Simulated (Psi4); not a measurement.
## Geometry relaxation of HCl (part 1 of 2)

System: HCl.
Method: PBE/def2-SVP, RKS, dispersion D4 (Psi4 1.11).

The geometry comes from this level: GFN2-xTB, rattled.

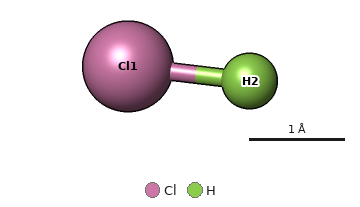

**Figure 1.** The structure as given in the input (ball-and-stick view, seen at a tilt; atoms are numbered from 1 in the order of the input).

The input (run.py):
```python
import psi4

psi4.set_memory(3300000000)
psi4.set_num_threads(2)
psi4.set_output_file('clh.out', False)

molecule = psi4.geometry("""
Cl     0.545800    -0.130363     0.309938
H     -0.592969     0.189173    -0.257117
units angstrom
symmetry c1
""")

psi4.set_options(dict(basis='def2-SVP', scf_type='df', geom_maxiter=60, max_force_g_convergence=0.0005))

result, w = psi4.optimize("pbe-d4", return_wfn=True)
print(f'pbe-d4 energy: {result:.10f} Eh')
molecule.save_xyz_file('final.xyz', False)
```

Launched with:
```bash
python run.py
```

Output:
```
Psi4 1.11 release

gradient() will perform analytic gradient computation.

   => Loading Basis Set <=

    Name: DEF2-SVP
    Role: ORBITAL
    Keyword: BASIS

   => PBE-D4(BJ,EEQ)ATM: Empirical Dispersion <=

        a1 =       0.385750
        a2 =       4.806885
       alp =      16.000000
        s6 =       1.000000
        s8 =       0.959481
        s9 =       1.000000
        ga =       3.000000
        gc =       2.000000
        wf =       6.000000

         ---------------------------------------------------------
                                   SCF
                              RKS Reference
                        2 Threads,   3147 MiB Core
         ---------------------------------------------------------

  ==> Geometry <==

    Molecular point group: c1
    Full point group: C_inf_v

    Geometry (in Angstrom), charge = 0, multiplicity = 1:

       Center              X                  Y                   Z               Mass
    ------------   -----------------  -----------------  -----------------  -----------------
         CL          -0.000000000000     0.000000000000     0.036743882660    34.968852682000
         H            0.000000000000    -0.000000000000    -1.274915167430     1.007825032230

  Running in c1 symmetry.

  Rotational constants: A = ************  B =     10.00251  C =     10.00251 [cm^-1]
  Rotational constants: A = ************  B = 299867.78399  C = 299867.78399 [MHz]
  Nuclear repulsion =    6.858499227200356

  Charge       = 0
  Multiplicity = 1
  Electrons    = 18
  Nalpha       = 9
  Nbeta        = 9

  ==> Algorithm <==

  SCF Algorithm Type is DF.
  DIIS enabled.
  MOM disabled.
  Fractional occupation disabled.
  Guess Type is SAD.
  Energy threshold   = 1.00e-08
  Density threshold  = 1.00e-08
  Integral threshold = 1.00e-12

  ==> Primary Basis <==

  Basis Set: DEF2-SVP
    Blend: DEF2-SVP
    Number of shells: 11
    Number of basis functions: 23
    Number of Cartesian functions: 24
    Spherical Harmonics?: true
    Max angular momentum: 2

  ==> DFT Potential <==

   => LibXC <=

    Version 7.1.2

   => Composite Functional: PBE-D4BJEEQATM <=

    PBE GGA Exchange-Correlation Functional

    Deriv               =              1
    GGA                 =           TRUE
    Meta                =          FALSE

    Exchange Hybrid     =          FALSE
    MP2 Hybrid          =          FALSE

   => Exchange Functionals <=

    1.0000     XC_GGA_X_PBE

   => Correlation Functionals <=

    1.0000     XC_GGA_C_PBE

   => LibXC Density Thresholds  <==

    XC_GGA_C_PBE:  1.00E-12
    XC_GGA_X_PBE:  1.00E-15

   => Molecular Quadrature <=

    Radial Scheme          =       TREUTLER
    Pruning Scheme         =           NONE
    Nuclear Scheme         =       TREUTLER

    Blocking Scheme        =         OCTREE
    BS radius alpha        =              1
    Pruning alpha          =              1
    Radial Points          =             75
    Spherical Points       =            302
    Total Points           =          42363
    Total Blocks           =            379
    Max Points             =            254
    Max Functions          =             23
    Weights Tolerance      =       1.00E-15

   => Loading Basis Set <=

    Name: (DEF2-SVP AUX)
    Role: JKFIT
    Keyword: DF_BASIS_SCF

  ==> Integral Setup <==

  DFHelper Memory: AOs need 0.001 GiB; user supplied 2.279 GiB.
  SCF_SUBTYPE=INCORE selected. In-core MEM_DF algorithm will be used.
  Using in-core AOs.

  ==> MemDFJK: Density-Fitted J/K Matrices <==

    J tasked:                   Yes
    K tasked:                    No
    wK tasked:                   No
    Memory [MiB]:              2333
    Algorithm:                 Core
    Schwarz Cutoff:           1E-12
    Mask sparsity (%):       0.0000
    Fitting Condition:        1E-10

   => Auxiliary Basis Set <=

  Basis Set: (DEF2-SVP AUX)
    Blend: DEF2-UNIVERSAL-JKFIT
    Number of shells: 44
    Number of basis functions: 146
    Number of Cartesian functions: 175
    Spherical Harmonics?: true
    Max angular momentum: 4

  Cached 100.0% of DFT collocation blocks in 0.026 [GiB].

  Minimum eigenvalue in the overlap matrix is 5.6931612572E-02.
  Reciprocal condition number of the overlap matrix is 1.8758371638E-02.
    Using symmetric orthogonalization.

  ==> Pre-Iterations <==

  SCF Guess: Superposition of Atomic Densities via on-the-fly atomic UHF (no occupation information).

   -------------------------
    Irrep   Nso     Nmo
   -------------------------
     A         23      23
   -------------------------
    Total      23      23
   -------------------------

  ==> Iterations <==

                           Total Energy        Delta E     RMS |[F,P]|

   @DF-RKS iter SAD:  -460.37964307407026   -4.60380e+02   0.00000e+00
   @DF-RKS iter   1:  -460.44066418431828   -6.10211e-02   8.95151e-03 DIIS/ADIIS
   @DF-RKS iter   2:  -460.44154010876241   -8.75924e-04   8.67571e-03 DIIS/ADIIS
   @DF-RKS iter   3:  -460.46110469977134   -1.95646e-02   8.06619e-04 DIIS/ADIIS
   @DF-RKS iter   4:  -460.46133802937692   -2.33330e-04   9.30375e-05 DIIS
   @DF-RKS iter   5:  -460.46134039866553   -2.36929e-06   1.41612e-05 DIIS
   @DF-RKS iter   6:  -460.46134047076850   -7.21030e-08   6.84082e-07 DIIS
   @DF-RKS iter   7:  -460.46134047092085   -1.52340e-10   4.02313e-08 DIIS
   @DF-RKS iter   8:  -460.46134047092119   -3.41061e-13   1.88781e-09 DIIS
  Energy and wave function converged.

  ==> Post-Iterations <==

   Electrons on quadrature grid:
      Ntotal   =   17.9999999668 ; deviation = -3.322e-08

    Orbital Energies [Eh]
    ---------------------

    Doubly Occupied:

       1A   -100.633624     2A     -9.168877     3A     -7.000728
       4A     -6.988230     5A     -6.988230     6A     -0.751759
       7A     -0.412744     8A     -0.272539     9A     -0.272539

    Virtual:

      10A     -0.012746    11A      0.298441    12A      0.489713
      13A      0.640266    14A      0.640266    15A      0.727202
      16A      0.727202    17A      0.789098    18A      0.820826
      19A      0.820826    20A      1.074386    21A      1.485033
      22A      1.485033    23A      2.143965

    Final Occupation by Irrep:
              A
    DOCC [     9 ]
    NA   [     9 ]
    NB   [     9 ]

  @DF-RKS Final Energy:  -460.46134047092119

   => Energetics <=

    Nuclear Repulsion Energy =              6.8584992272003564
    One-Electron Energy =                -649.5750274469236274
    Two-Electron Energy =                 210.6617140736988176
    DFT Exchange-Correlation Energy =     -28.4063171516614048
    Empirical Dispersion Energy =          -0.0002091732352821
    VV10 Nonlocal Energy =                  0.0000000000000000
    Total Energy =                       -460.4613404709211864

Computation Completed

Properties will be evaluated at   0.000000,   0.000000,   0.000000 [a0]

Properties computed using the SCF density matrix

 Multipole Moments:

 ------------------------------------------------------------------------------------
     Multipole            Electronic (a.u.)      Nuclear  (a.u.)        Total (a.u.)
 ------------------------------------------------------------------------------------

 L = 1.  Multiply by 2.5417464519 to convert [e a0] to [Debye]
 Dipole X            :          0.0000000            0.0000000            0.0000000
 Dipole Y            :         -0.0000000           -0.0000000           -0.0000000
 Dipole Z            :          0.7016690           -1.2288306           -0.5271616
 Magnitude           :                                                    0.5271616

 ------------------------------------------------------------------------------------

	total time  =          4 seconds =       0.07 minutes

         ------------------------------------------------------------
                                   SCF GRAD
         ------------------------------------------------------------

  ==> Geometry <==

    Molecular point group: c1
    Full point group: C_inf_v

    Geometry (in Angstrom), charge = 0, multiplicity = 1:

       Center              X                  Y                   Z               Mass
    ------------   -----------------  -----------------  -----------------  -----------------
         CL          -0.000000000000     0.000000000000     0.036743882660    34.968852682000
         H            0.000000000000    -0.000000000000    -1.274915167430     1.007825032230

  Nuclear repulsion =    6.858499227200356

  ==> Basis Set <==

  Basis Set: DEF2-SVP
    Blend: DEF2-SVP
    Number of shells: 11
    Number of basis functions: 23
    Number of Cartesian functions: 24
    Spherical Harmonics?: true
    Max angular momentum: 2

  ==> DFJKGrad: Density-Fitted SCF Gradients <==

    Gradient:                    1
    J tasked:                  Yes
    K tasked:                   No
    wK tasked:                  No
    Integrals threads:           2
    Memory [MiB]:             2360
    Schwarz Cutoff:          1E-12
    Fitting Condition:       1E-10

   => Auxiliary Basis Set <=

  Basis Set: (DEF2-SVP AUX)
    Blend: DEF2-UNIVERSAL-JKFIT
    Number of shells: 44
    Number of basis functions: 146
    Number of Cartesian functions: 175
    Spherical Harmonics?: true
    Max angular momentum: 4

  ==> DFT Potential <==

   => LibXC <=

    Version 7.1.2

   => Composite Functional: PBE-D4BJEEQATM <=

    PBE GGA Exchange-Correlation Functional

    Deriv               =              1
    GGA                 =           TRUE
    Meta                =          FALSE

    Exchange Hybrid     =          FALSE
    MP2 Hybrid          =          FALSE

   => Exchange Functionals <=

    1.0000     XC_GGA_X_PBE

   => Correlation Functionals <=

    1.0000     XC_GGA_C_PBE

   => LibXC Density Thresholds  <==

    XC_GGA_C_PBE:  1.00E-12
    XC_GGA_X_PBE:  1.00E-15

   => Molecular Quadrature <=

    Radial Scheme          =       TREUTLER
    Pruning Scheme         =           NONE
    Nuclear Scheme         =       TREUTLER

    Blocking Scheme        =         OCTREE
    BS radius alpha        =              1
    Pruning alpha          =              1
    Radial Points          =             75
    Spherical Points       =            302
    Total Points           =          42363
    Total Blocks           =            379
    Max Points             =            254
    Max Functions          =             23
    Weights Tolerance      =       1.00E-15

  -Total Gradient:
     Atom            X                  Y                   Z
    ------   -----------------  -----------------  -----------------
       1        0.000000000000     0.000000000000     0.008788262786
       2       -0.000000000000     0.000000000000    -0.008792289024

	total time  =          0 seconds =       0.00 minutes

    			-----------------------------------------

    			 OPTKING 3.0: for geometry optimizations

    			        with contributions from

    			-----------------------------------------

	                            ===> Fragment 1 <==

	 Z (Atomic Numbers)          Masses                          Geom
	      17.000000            34.968853         -0.00000000  0.00000000  0.06943588
	       1.000000             1.007825          0.00000000 -0.00000000 -2.40924050

	 - Coordinate -           - BOHR/RAD -       - ANG/DEG -
	 R(1,2)           =         2.478676           1.311659

	        --- Internal Coordinate Step in ANG or DEG, aJ/ANG or AJ/DEG ---
	-------------------------------------------------------------------------------
	           Coordinate      Previous         Force          Change          New
	           ----------      --------        ------          ------        ------
	               R(1,2)       1.31166       -0.07242       -0.01612       1.29554
	-------------------------------------------------------------------------------

	                                 ==> Convergence Check <==

	Measures of convergence in internal coordinates in au.

	Criteria marked as inactive (o), active & met (*), and active & unmet ( ).

	----------------------------------------------------------------------------------------------~
	   Step    Total Energy     Delta E     Max Force     RMS Force      Max Disp      RMS Disp   ~
	----------------------------------------------------------------------------------------------~
	  Convergence Criteria              o    5.00e-04 *             o             o             o~
	----------------------------------------------------------------------------------------------~
	     1    -460.46134047   -4.60e+02 o    8.79e-03      8.79e-03 o    3.05e-02 o    3.05e-02 o  ~
	----------------------------------------------------------------------------------------------

Next Geometry in Ang
	Fragment 1 (Ang)

	   Cl  -0.0000000000   0.0000000000   0.0286829084
	    H   0.0000000000  -0.0000000000  -1.2668541932
```

Run time: the Psi4 run behind this (2 atoms in its input) took 9.9 s on 2 threads of Intel Xeon at 2.5 GHz (Skylake/Cascade Lake). The host was shared with other jobs.
